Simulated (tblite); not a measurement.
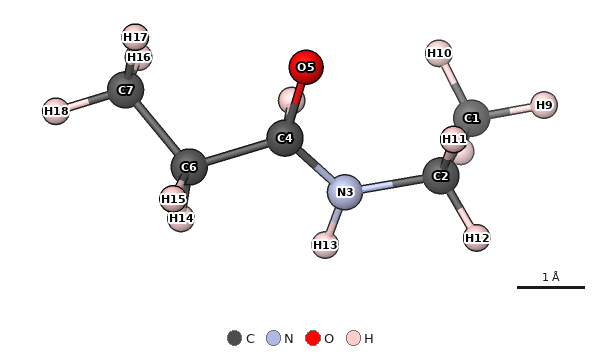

The input geometry (ball-and-stick view, seen at a tilt; atoms are numbered from 1 in the order of the input).

## Run report: C5H12NO (charge −1), geometry relaxation

The run: geometry relaxation of C5H12NO, charge −1. Method and program: GFN2-xTB geometry optimisation, gas phase (tblite 0.8.0).

Input:
```
{"job": {"kind": "relax", "xc": "GFN2-xTB", "basis": "xTB"}, "charge": -1, "multiplicity": 1}
C     -2.570700    -0.533700     0.554400
C     -1.968200     0.645100    -0.213000
N     -0.635800     0.326800    -0.734000
C      0.486000     0.510700    -0.036500
O      0.479100     0.922300     1.136100
C      1.766000     0.149200    -0.748600
C      2.797900    -0.498100     0.164500
H     -2.721400    -1.389700    -0.093000
H     -3.560600    -0.247400     0.963500
H     -1.956200    -0.834000     1.406100
H     -1.837400     1.487900     0.483000
H     -2.616500     0.959000    -1.015700
H     -0.601600    -0.094900    -1.632400
H      1.577400    -0.479600    -1.630600
H      2.168700     1.121800    -1.126600
H      2.441900    -1.486500     0.543600
H      2.966600     0.126600     1.067200
H      3.754300    -0.657000    -0.344900
H      0.236100    -0.491800     0.399100
```

The first line tells a small driver script what to run in tblite; the rest is the geometry in Å.

Run on 1 CPU thread, shared host.

Launched with:
```bash
OMP_NUM_THREADS=1 python <driver script> task.json out
```

Output:
```
step      E/eV     max force
  0    -647.98310   11.384
  1    -650.67109    4.882
  2    -651.50604    2.951
  3    -651.99422    1.147
  4    -652.07801    1.070
  5    -652.17920    0.406
  6    -652.19237    0.347
  7    -652.21301    0.399
  8    -652.22541    0.401
  9    -652.23939    0.296
 10    -652.25132    0.231
 11    -652.26190    0.197
 12    -652.26981    0.211
 13    -652.27721    0.188
 14    -652.28412    0.176
 15    -652.29000    0.192
 16    -652.29469    0.195
 17    -652.29889    0.157
 18    -652.30288    0.146
 19    -652.30619    0.112
 20    -652.30862    0.099
 21    -652.31058    0.087
 22    -652.31231    0.090
 23    -652.31370    0.082
 24    -652.31474    0.074
 25    -652.31566    0.074
 26    -652.31671    0.084
 27    -652.31791    0.090
 28    -652.31913    0.104
 29    -652.32034    0.104
 30    -652.32161    0.080
 31    -652.32297    0.087
 32    -652.32438    0.091
 33    -652.32596    0.094
 34    -652.32803    0.128
 35    -652.33094    0.145
 36    -652.33426    0.121
 37    -652.33696    0.124
 38    -652.33944    0.107
 39    -652.34165    0.091
 40    -652.34315    0.091
 41    -652.34479    0.088
 42    -652.34649    0.089
 43    -652.34802    0.083
 44    -652.34911    0.074
 45    -652.34979    0.058
 46    -652.35037    0.060
 47    -652.35104    0.063
 48    -652.35174    0.060
 49    -652.35212    0.047
 50    -652.35251    0.043
 51    -652.35288    0.038
 52    -652.35323    0.048
 53    -652.35359    0.046
 54    -652.35402    0.048
 55    -652.35452    0.057
 56    -652.35498    0.046
 57    -652.35532    0.035
 58    -652.35555    0.039
 59    -652.35576    0.046
 60    -652.35603    0.045
 61    -652.35639    0.058
 62    -652.35689    0.054
 63    -652.35759    0.086
 64    -652.35844    0.097
 65    -652.35925    0.068
 66    -652.35977    0.066
 67    -652.36013    0.063
 68    -652.36045    0.073
 69    -652.36085    0.058
 70    -652.36112    0.046
 71    -652.36136    0.043
 72    -652.36158    0.037
 73    -652.36180    0.039
 74    -652.36200    0.032
 75    -652.36216    0.026
 76    -652.36230    0.030
 77    -652.36242    0.031
 78    -652.36252    0.029
 79    -652.36262    0.028
 80    -652.36270    0.025
 81    -652.36276    0.017
 82    -652.36279    0.012
 83    -652.36282    0.013
 84    -652.36286    0.017
 85    -652.36290    0.016
 86    -652.36293    0.016
 87    -652.36297    0.017
 88    -652.36302    0.019
 89    -652.36307    0.022
 90    -652.36313    0.017
 91    -652.36318    0.018
 92    -652.36324    0.026
 93    -652.36333    0.033
 94    -652.36347    0.048
 95    -652.36366    0.047
 96    -652.36383    0.024
 97    -652.36392    0.018
 98    -652.36398    0.020
 99    -652.36403    0.024
100    -652.36407    0.016
101    -652.36409    0.008
```

Trajectory as extended XYZ (Å, eV, eV/Å), 6 of the 102 frames kept, from step=0 to step=101:
```
19
Properties=species:S:1:pos:R:3:forces:R:3 step=0 energy=-647.98310
C    -2.5707   -0.5337    0.5544   -0.9150  -0.0250   0.5840
C    -1.9682    0.6451   -0.2130    1.8760  -0.0620   0.2170
N    -0.6358    0.3268   -0.7340   -8.3600   4.0310  -6.5920
C     0.4860    0.5107   -0.0365    2.4490  -7.7670   3.4480
O     0.4791    0.9223    1.1361    1.0170   8.6820   5.7040
C     1.7660    0.1492   -0.7486    1.3840   1.7970  -1.4830
C     2.7979   -0.4981    0.1645   -0.0710  -0.3250   0.7890
H    -2.7214   -1.3897   -0.0930    0.0830  -0.1610  -0.1480
H    -3.5606   -0.2474    0.9635    0.3140  -0.0710  -0.1900
H    -1.9562   -0.8340    1.4061    0.1450   0.2170  -0.3530
H    -1.8374    1.4879    0.4830    0.1060  -0.2290  -0.0580
H    -2.6165    0.9590   -1.0157   -0.4690   0.0420  -0.4720
H    -0.6016   -0.0949   -1.6324   -0.0730  -0.2360  -0.5590
H     1.5774   -0.4796   -1.6306   -0.0520  -0.0220   0.1310
H     2.1687    1.1218   -1.1266    0.4340  -0.3410  -0.1260
H     2.4419   -1.4865    0.5436    0.0860   0.6900  -0.3820
H     2.9666    0.1266    1.0672   -0.2270  -0.2470  -0.6510
H     3.7543   -0.6570   -0.3449   -0.0510   0.0820  -0.0200
H     0.2361   -0.4918    0.3991    2.3230  -6.0560   0.1590
19
Properties=species:S:1:pos:R:3:forces:R:3 step=20 energy=-652.30862
C    -2.5429   -0.5002    0.4896   -0.0160   0.0170   0.0230
C    -1.9604    0.7249   -0.2388    0.0330  -0.0430   0.0030
N    -0.6848    0.5046   -0.8710    0.0230  -0.0360  -0.0280
C     0.4315    0.2687    0.1611    0.0320   0.0380   0.0040
O     0.4843    1.1515    1.0853   -0.0670   0.0110   0.0070
C     1.7407    0.1218   -0.7077   -0.0130   0.0020   0.0100
C     2.8400   -0.4905    0.1499   -0.0370   0.0170  -0.0590
H    -2.6351   -1.3462   -0.1963   -0.0320   0.0360   0.0240
H    -3.5195   -0.2816    0.9213   -0.0570   0.0370  -0.0610
H    -1.8694   -0.7758    1.2957    0.0200  -0.0230  -0.0230
H    -1.7846    1.5243    0.4889   -0.0150  -0.0410  -0.0340
H    -2.6811    1.0682   -1.0030    0.0520   0.0270   0.0720
H    -0.7375   -0.3201   -1.4707   -0.0040   0.0040   0.0310
H     1.5603   -0.4881   -1.6028   -0.0150  -0.0230   0.0930
H     2.0282    1.1251   -1.0308    0.0010  -0.0460   0.0210
H     2.5398   -1.4835    0.4928    0.0210   0.0460  -0.0440
H     2.9800    0.1373    1.0295    0.0260  -0.0400  -0.0870
H     3.7831   -0.5841   -0.3994   -0.0040   0.0500   0.0690
H     0.2327   -0.8195    0.5488    0.0540  -0.0350  -0.0210
19
Properties=species:S:1:pos:R:3:forces:R:3 step=40 energy=-652.34315
C    -2.6605   -0.4619    0.4526   -0.0010   0.0220  -0.0310
C    -1.9205    0.7090   -0.2235   -0.0130  -0.0370   0.0300
N    -0.6687    0.3732   -0.8468   -0.0790  -0.0040   0.0030
C     0.4486    0.2138    0.1964    0.0090  -0.0300   0.0030
O     0.4589    1.1280    1.0917   -0.0050  -0.0100   0.0170
C     1.7408    0.1054   -0.6940   -0.0180   0.0030   0.0030
C     2.9108   -0.4248    0.1168    0.0050   0.0150  -0.0050
H    -2.8309   -1.2791   -0.2544    0.0270   0.0530  -0.0090
H    -3.6299   -0.1404    0.8405    0.0770   0.0110   0.0260
H    -2.0493   -0.8356    1.2726   -0.0700   0.0220  -0.0530
H    -1.6405    1.4468    0.5398   -0.0520  -0.0070  -0.0300
H    -2.5850    1.1805   -0.9692    0.0270  -0.0310   0.0400
H    -0.7450   -0.5021   -1.3636   -0.0520   0.0060   0.0010
H     1.5554   -0.5450   -1.5556   -0.0090  -0.0220  -0.0100
H     1.9495    1.1108   -1.0620    0.0440   0.0000   0.0170
H     2.7203   -1.4603    0.4055    0.0630   0.0340  -0.0010
H     3.0151    0.1668    1.0236   -0.0390   0.0200  -0.0080
H     3.8469   -0.3780   -0.4470    0.0200  -0.0470   0.0120
H     0.2896   -0.8703    0.6188    0.0660   0.0020  -0.0040
19
Properties=species:S:1:pos:R:3:forces:R:3 step=61 energy=-652.35639
C    -2.7562   -0.4178    0.4207    0.0140   0.0240  -0.0020
C    -1.9041    0.6994   -0.2011    0.0210   0.0090  -0.0120
N    -0.6738    0.2710   -0.8094    0.0460  -0.0170   0.0310
C     0.4759    0.1406    0.2143   -0.0230  -0.0300   0.0080
O     0.4756    1.0452    1.1194   -0.0190  -0.0130  -0.0160
C     1.7525    0.0830   -0.7050    0.0310  -0.0120  -0.0090
C     2.9665   -0.3549    0.0990   -0.0010   0.0010   0.0070
H    -3.0119   -1.1667   -0.3337   -0.0010   0.0090   0.0370
H    -3.6795   -0.0151    0.8392   -0.0030  -0.0010   0.0010
H    -2.1915   -0.8974    1.2169    0.0020  -0.0150  -0.0300
H    -1.5888    1.4040    0.5790    0.0110  -0.0070   0.0070
H    -2.5085    1.2363   -0.9527   -0.0120  -0.0020   0.0130
H    -0.7964   -0.6335   -1.2599   -0.0090   0.0000  -0.0430
H     1.5863   -0.6012   -1.5441   -0.0210   0.0080  -0.0100
H     1.9074    1.0880   -1.1004   -0.0100  -0.0020   0.0020
H     2.8663   -1.4019    0.3904    0.0180   0.0260   0.0160
H     3.0139    0.2481    1.0034    0.0070   0.0040  -0.0070
H     3.8995   -0.2383   -0.4621   -0.0350  -0.0020   0.0130
H     0.3723   -0.9522    0.6284   -0.0170   0.0210  -0.0050
19
Properties=species:S:1:pos:R:3:forces:R:3 step=81 energy=-652.36276
C    -2.7722   -0.3893    0.4156   -0.0010  -0.0020  -0.0020
C    -1.8843    0.7017   -0.2008   -0.0010   0.0020   0.0030
N    -0.6732    0.2386   -0.8214   -0.0040  -0.0020   0.0100
C     0.4671    0.0659    0.2058    0.0110  -0.0130   0.0040
O     0.4573    0.9346    1.1463    0.0080   0.0020  -0.0090
C     1.7501    0.0517   -0.7056   -0.0110   0.0040  -0.0030
C     2.9806   -0.2972    0.1147   -0.0060   0.0010  -0.0020
H    -3.1249   -1.0818   -0.3526    0.0030  -0.0070  -0.0020
H    -3.6389    0.0498    0.9115    0.0030  -0.0040  -0.0030
H    -2.1933   -0.9458    1.1485   -0.0010   0.0010   0.0030
H    -1.5302    1.3756    0.5909    0.0000   0.0050   0.0040
H    -2.4757    1.2753   -0.9343   -0.0010   0.0100  -0.0040
H    -0.8245   -0.6531   -1.2894   -0.0030   0.0070  -0.0060
H     1.6192   -0.6568   -1.5308   -0.0020  -0.0100   0.0070
H     1.8533    1.0544   -1.1225   -0.0020   0.0060  -0.0100
H     2.9173   -1.3242    0.4757    0.0020  -0.0050   0.0040
H     3.0135    0.3643    0.9775   -0.0010  -0.0010   0.0000
H     3.9035   -0.1874   -0.4624    0.0050   0.0050   0.0060
H     0.3606   -1.0398    0.5755    0.0010  -0.0010  -0.0010
19
Properties=species:S:1:pos:R:3:forces:R:3 step=101 energy=-652.36409
C    -2.7632   -0.3909    0.4143    0.0030   0.0000   0.0010
C    -1.8812    0.7151   -0.1844   -0.0050   0.0010  -0.0020
N    -0.6727    0.2659   -0.8204   -0.0050  -0.0010   0.0030
C     0.4658    0.0553    0.1974    0.0030   0.0000   0.0020
O     0.4803    0.9150    1.1462    0.0000   0.0050   0.0000
C     1.7461    0.0210   -0.7177   -0.0020  -0.0010  -0.0010
C     2.9754   -0.2846    0.1214   -0.0010   0.0020  -0.0020
H    -3.0951   -1.0846   -0.3620   -0.0020   0.0050  -0.0020
H    -3.6423    0.0330    0.9015    0.0040  -0.0010  -0.0040
H    -2.1859   -0.9434    1.1513    0.0010  -0.0040   0.0040
H    -1.5259    1.3754    0.6179    0.0000  -0.0050  -0.0020
H    -2.4767    1.3015   -0.9045   -0.0030   0.0030  -0.0030
H    -0.8298   -0.6081   -1.3191    0.0000   0.0050   0.0010
H     1.6216   -0.7190   -1.5159    0.0020  -0.0040   0.0000
H     1.8407    1.0090   -1.1712   -0.0030  -0.0030   0.0020
H     2.9373   -1.3086    0.4949    0.0000   0.0030   0.0000
H     2.9701    0.3892    0.9755    0.0050  -0.0030   0.0050
H     3.9046   -0.1524   -0.4406   -0.0020  -0.0010  -0.0020
H     0.3364   -1.0519    0.5577    0.0030   0.0000   0.0000
```

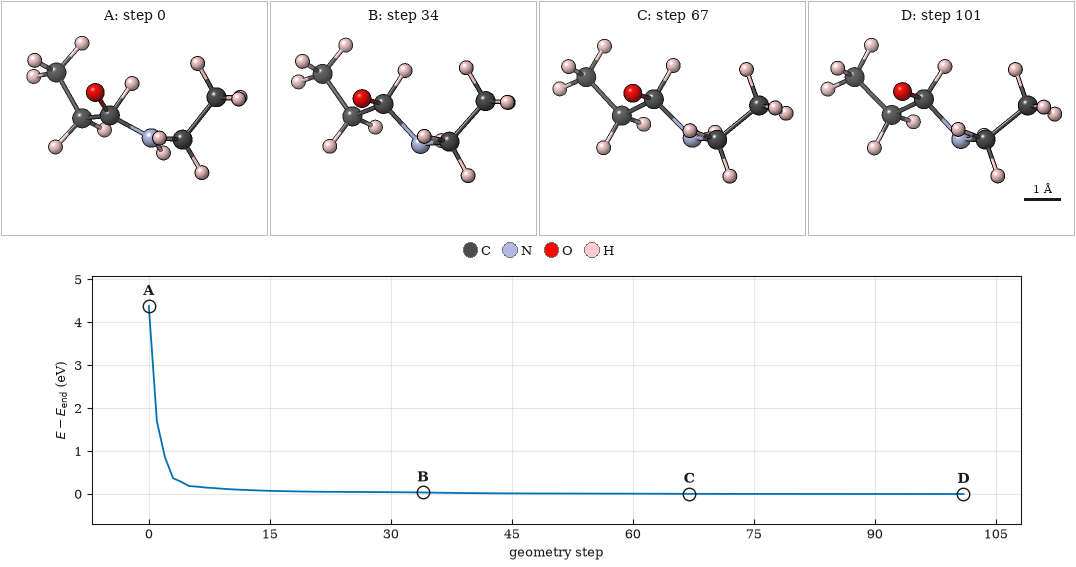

Frames of the relaxation (ball-and-stick view, seen at a tilt) above the curves, on which the letters mark them (steps are counted from 0).

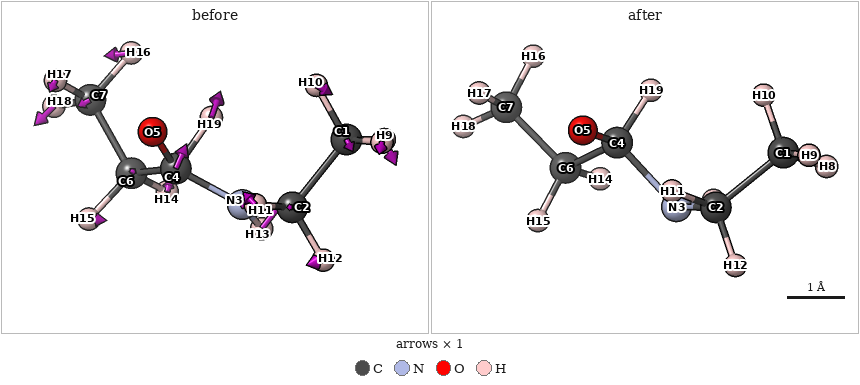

Before (left) and after (right) the relaxation, at one scale (ball-and-stick view, seen at a tilt). The pink arrows give the displacements, at true length. The largest move after the best rigid fit is that of H13, 0.63 Å. Largest moves by element: H 0.63 Å, C 0.51 Å, N 0.11 Å, O 0.03 Å. Distances before and after: N3–C4 1.334 → 1.542 Å, C4–C6 1.509 → 1.574 Å, C4–H19 1.121 → 1.172 Å, C4–O5 1.243 → 1.280 Å. Among the angles that change: O5–C4–H19 85.9° → 114.1°, N3–C4–H19 83.8° → 104.5°, N3–C4–C6 115.7° → 102.7°. Over 101 geometry steps the energy falls by 4.381 eV. The largest force component goes from 8.7 to 0.005 eV/Å. (Atoms are counted from 1 in the order of the input.)

Results in brief:

```json
{"quantity": "outcome", "value": "converged"}
{"quantity": "total energy", "value": "−652.3641 eV"}
{"quantity": "wall time", "value": "1.2 s"}
{"quantity": "peak memory", "value": "0.52 GiB"}
```

Hardware: one thread of Arm Neoverse V2. The machine was shared with other jobs.
